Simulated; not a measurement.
CH₆Si···NH₃

Input file:

```
crystal:
  periodic: [false, false, false]
  atoms:
    - {symbol: Si, position_ang: [-1.244053, 0.611764, -0.248205]}
    - {symbol: N, position_ang: [1.142439, -1.150478, 1.395768]}
    - {symbol: H, position_ang: [-1.685102, -0.785198, 0.016257]}
    - {symbol: H, position_ang: [-2.426182, 1.353041, -0.775855]}
    - {symbol: C, position_ang: [0.166115, 0.670719, -1.469298]}
    - {symbol: H, position_ang: [1.103645, -0.506859, 2.176667]}
    - {symbol: H, position_ang: [-0.875538, 1.241072, 1.049468]}
    - {symbol: H, position_ang: [0.422188, -1.845775, 1.548991]}
    - {symbol: H, position_ang: [2.034511, -1.627386, 1.443650]}
    - {symbol: H, position_ang: [0.471102, 1.701471, -1.663577]}
    - {symbol: H, position_ang: [1.012537, 0.121336, -1.053813]}
    - {symbol: H, position_ang: [-0.121660, 0.216390, -2.420055]}
basis:
  gaussian: {orbitals: def2-TZVPP}
hamiltonian: {xc: pbe0, dispersion: d4}
output: {orbitals: {seedname: orbitals}}
```

Launched as:

```sh
dft run in.yaml --threads 4 --pin off --events-out ev --progress --plain --max-ram 9574MiB
```

The product side of a reaction path; geometry: PBE0-D4/def2-TZVP.

The calculation used an electronic-structure code, RKS PBE0-D4/def2-TZVPP.

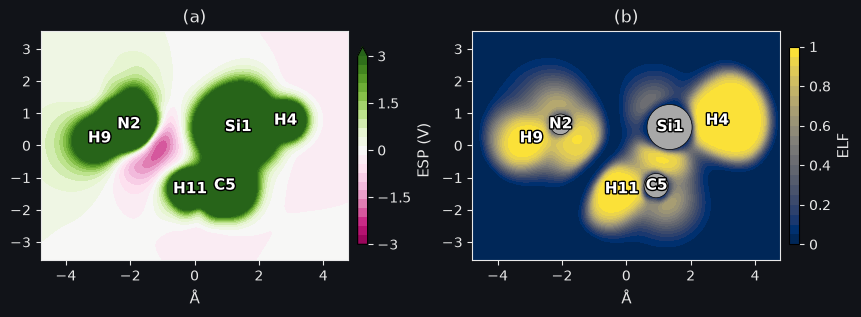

Figure 1. (a) molecular electrostatic potential; (b) electron localisation function on the plane of atoms Si1, C5 and H11. Grey discs cover the atomic cores in the ELF map.

Interpret the plot.

Answer. Atoms in the plane: Si, N, H and C.
Si1···N2 (3.39 Å): the ELF dips to about 0 between them; a weak contact between the two molecules.
C–Si (1.87 Å): the ELF peaks at about 0.95 between the atoms: a covalent bond.
N–H (1.01 Å): the ELF climbs to about 1 towards the hydrogen, as it does in any bond to H; an ordinary covalent bond to hydrogen.
C–H (1.09 Å): the ELF climbs to about 1 towards the hydrogen (an ordinary covalent bond to hydrogen).
Si–H (1.49 Å): the ELF climbs to about 1 towards the hydrogen.
Outside the dense part of the complex the potential is most negative (−2.1 V) near N2.

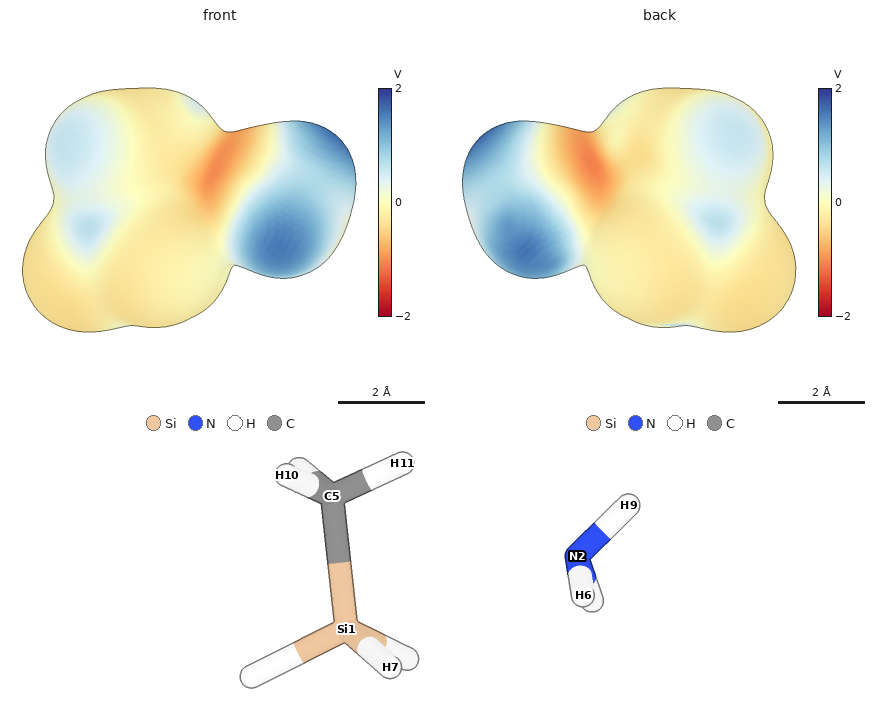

Figure 2. The molecular electrostatic potential painted on the density surface at 0.002 e/bohr³, seen from the front and from behind; the colour scale runs from red (negative) to blue (positive). The bare structure is drawn below in the same view.

Describe the electrostatic potential map.

Answer. The most negative region (about −1.0 V) lies over N2, the most positive (about +1.6 V) over H6, H8 and H9. N2 is a likely acceptor of a hydrogen bond.

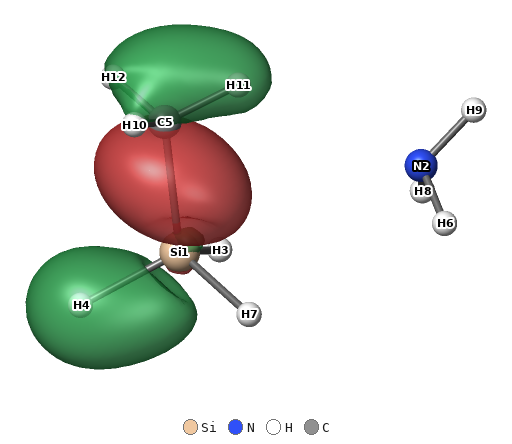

Figure 3. The HOMO−1 at ±0.15 Å⁻³ᐟ² (green and red are the two phases), seen at a tilt.

What is the character of this orbital?

Answer. Its weight (Hirshfeld) is mainly on C5 (about 40 %), Si1 (about 30 %), H4 (about 15 %) and H11 (about 5 %). Its energy is −8.81 eV.

Timing: the PBE0-D4/def2-TZVPP run behind this (12 atoms in its input) took 1.6 s (wall time) on 4 threads of Arm Neoverse V2. The host was shared, so the time is rough. The program was a development build.
